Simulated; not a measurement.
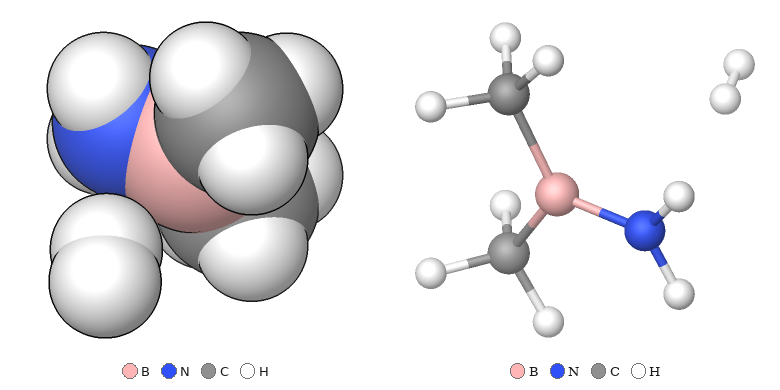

Both panels show the same species.

The computed structure is the end point of a PBE0-D4/def2-TZVP optimisation. No frequency run is at hand to confirm it as a minimum.

What is the molecular formula?

Answer. C₂H₁₀BN, 14 atoms: 2 carbon, 10 hydrogen, 1 boron and 1 nitrogen. Judged by distances it falls into 2 fragments: C2H8BN, H2.

Which point group does it belong to?

Answer. Cs.

The PBE0-D4/def2-TZVP run behind this (14 atoms in its input) needed 2.2 min (wall time) on 4 threads of Intel Xeon at 2.5 GHz. The host was shared with other jobs. The program was a development build.
